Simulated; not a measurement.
# Relaxation around Na on the Zn site in ZnS

Na on the Zn site in ZnS, a crystal with space group F4̄3m: neutral, in a supercell of 64 atoms whose total spin moment was set to 1 μB. The atoms were relaxed with PBE.

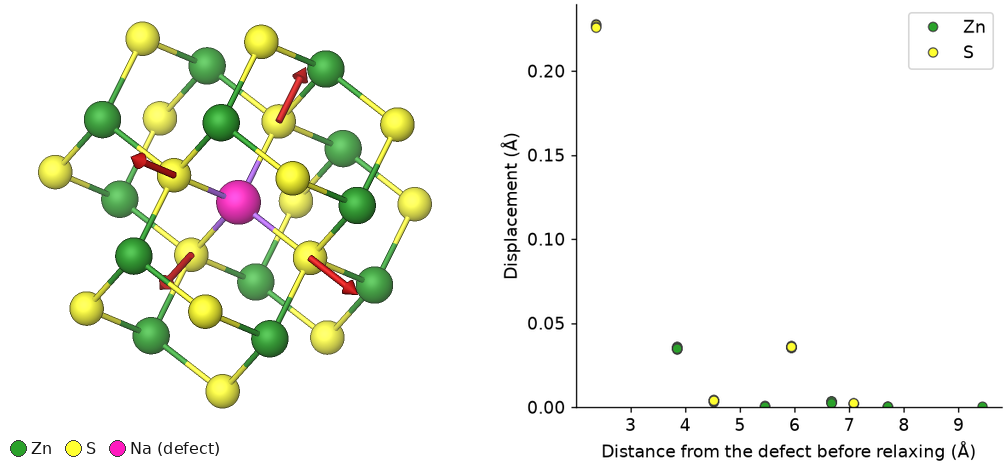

Left: the surroundings of the defect before relaxing, with arrows 7 times as long as the displacements. Right: how far each other atom moves.

The nearest neighbours of the Na atom are four S. Their distance from it grows from 2.36 to 2.58 Å on average. The largest displacement of another atom is 0.23 Å; beyond 5.4 Å, half the shortest distance between a defect and its periodic image, no atom moves by more than 0.04 Å.

Cost of the run (relaxation of atoms, PBE, spin-polarised, NaZn31S32, 64 atoms, k-mesh 1×1×1, cutoff 420 eV): 89 s of wall time on 4 threads of Arm Neoverse V2, shared host.
